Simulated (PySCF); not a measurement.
**C$_{7}$H$_{14}$: excited-state calculation**

C$_{7}$H$_{14}$, computed with TDDFT PBE0/def2-SVPD, vertical, gas phase, core orbitals frozen in the response (PySCF 2.14.0).

The geometry comes from this level: GFN2-xTB.

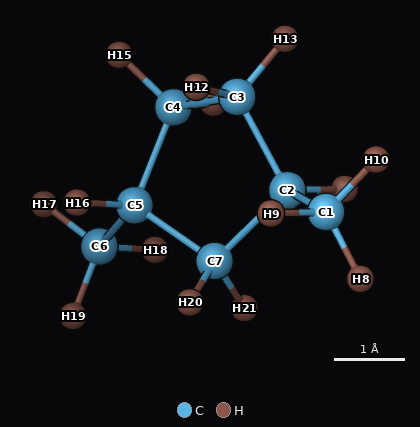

Figure 1. The input geometry (ball-and-stick view, seen at a tilt; atoms are numbered from 1 in the order of the input).

Input file:
```
{"job": {"kind": "uv", "xc": "PBE0", "basis": "def2-SVPD", "nstates": 6, "ntriplets": 2}, "charge": 0, "multiplicity": 1}
C     -2.522629     0.363251    -0.468580
C     -1.175289    -0.331479    -0.323419
C     -0.730529    -0.482768     1.135277
C      0.780950    -0.638780     1.027738
C      1.170988     0.407591    -0.021554
C      2.500092     0.106800    -0.701347
C     -0.020515     0.434372    -1.000110
H     -2.793774     0.455487    -1.518353
H     -2.487757     1.360116    -0.033219
H     -3.300024    -0.205126     0.038609
H     -1.251407    -1.329685    -0.766575
H     -0.970557     0.425541     1.691571
H     -1.210637    -1.325703     1.631145
H      1.025552    -1.637906     0.662100
H      1.292097    -0.485134     1.977354
H      1.249111     1.380403     0.474181
H      3.304986     0.082538     0.030923
H      2.464007    -0.858704    -1.202490
H      2.732774     0.870566    -1.440781
H     -0.316695     1.460801    -1.216200
H      0.250337    -0.035237    -1.945647
```

The first line tells a small driver script what to run in PySCF; the rest is the geometry in Å.

Launched with:
```bash
OMP_NUM_THREADS=1 python <driver script> task.json out
```

The program's output:
```
coarse grid: 16288 points
cycle   1  E = -274.5665245711  dE =  5.930e-01  |g| = 4.389e-01  |ddm| = 7.144e+00
cycle   2  E = -274.5516701244  dE =  1.485e-02  |g| = 5.129e-01  |ddm| = 1.688e+00
cycle   3  E = -274.6225304850  dE = -7.086e-02  |g| = 4.573e-02  |ddm| = 8.878e-01
cycle   4  E = -274.6228934308  dE = -3.629e-04  |g| = 2.368e-02  |ddm| = 1.777e-01
cycle   5  E = -274.6230263961  dE = -1.330e-04  |g| = 3.539e-03  |ddm| = 4.726e-02
cycle   6  E = -274.6230294413  dE = -3.045e-06  |g| = 5.319e-04  |ddm| = 1.091e-02
final grid: 153664 points
cycle   7  E = -274.6659151590  dE = -6.631e-05  |g| = 9.142e-03  |ddm| = 2.556e-01
cycle   8  E = -274.6659057186  dE =  9.440e-06  |g| = 1.099e-02  |ddm| = 3.947e-02
cycle   9  E = -274.6659376954  dE = -3.198e-05  |g| = 7.453e-04  |ddm| = 2.003e-02
cycle  10  E = -274.6659378194  dE = -1.239e-07  |g| = 2.247e-04  |ddm| = 2.325e-03
cycle  11  E = -274.6659378314  dE = -1.200e-08  |g| = 3.988e-05  |ddm| = 5.056e-04
cycle  12  E = -274.6659378317  dE = -3.786e-10  |g| = 1.061e-05  |ddm| = 1.472e-04
```

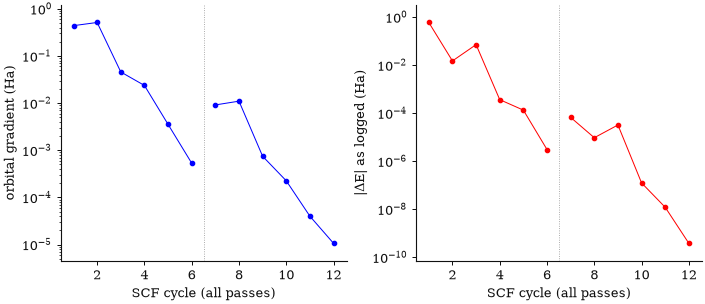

Figure 2. Convergence of the self-consistent field: orbital gradient and size of the energy change against the SCF cycle. The dotted line marks the change from a coarse to the final integration grid. The first 6 cycles use a coarse grid, the final grid takes over at cycle 7, and the field converges after 12 cycles in all.

```
converged SCF energy = -274.6659378317

Static polarisability (au): isotropic 81.580, principal 71.479 80.351 92.909

Singlet excitations
state   eV       nm        f      main configurations
  1   8.2684    149.9   0.00406   H->L 0.96
  2   8.3930    147.7   0.01649   H-1->L 0.97
  3   8.5268    145.4   0.02379   H-2->L 0.74, H->L+1 0.18
  4   8.6125    144.0   0.00567   H->L+1 0.43, H->L+2 0.17, H-2->L 0.15
  5   8.7030    142.5   0.00272   H-3->L 0.72, H-4->L 0.12, H-2->L+1 0.10
  6   8.7358    141.9   0.00803   H-1->L+1 0.58, H-1->L+2 0.19

Triplet excitations (Tamm-Dancoff, eV): 8.0379 8.2076
```

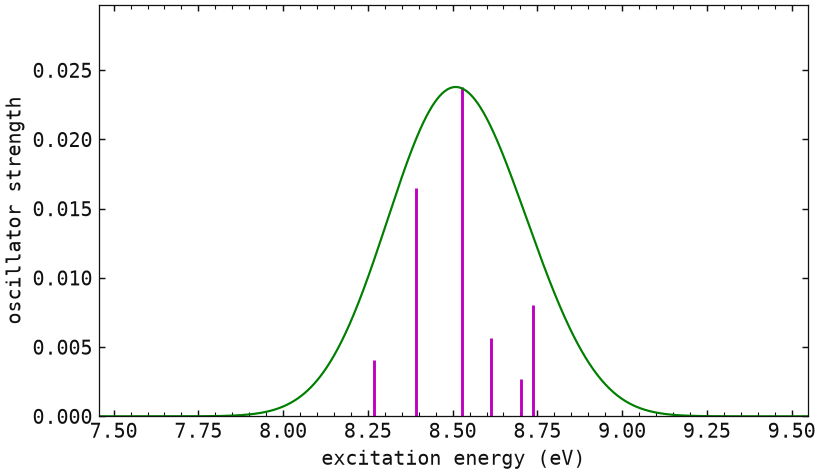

Figure 3. Computed excitations as sticks (degenerate states added up, dark ones marked on the axis), with a Gaussian envelope of 0.35 eV full width at half maximum, scaled to the tallest. Of the 6 states the lowest lies at 8.27 eV (f = 0.004); the strongest line is at 8.53 eV, or 145 nm (f = 0.024).

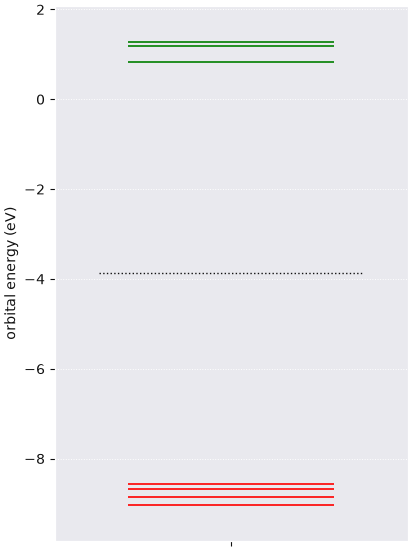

Figure 4. Orbital energies near the frontier; the dotted line parts filled from empty levels, and levels within 0.02 eV of each other stand side by side. Highest filled −8.56 eV, lowest empty 0.82 eV, 9.38 eV apart.

Results in brief:

| quantity | value |
| --- | --- |
| outcome | converged |
| total energy | −274.665938 hartree |
| HOMO | −8.56 eV |
| LUMO | 0.82 eV |
| dipole moment | 0.05 D |
| mean polarisability | 81.58 a.u. |
| lowest singlet excitation | 8.27 eV |
| hardware | 1 CPU thread, shared host |
| wall time | 38 s |
| peak memory | 1 GiB |

Hardware: one thread of Arm Neoverse V2. The machine was shared with other jobs.
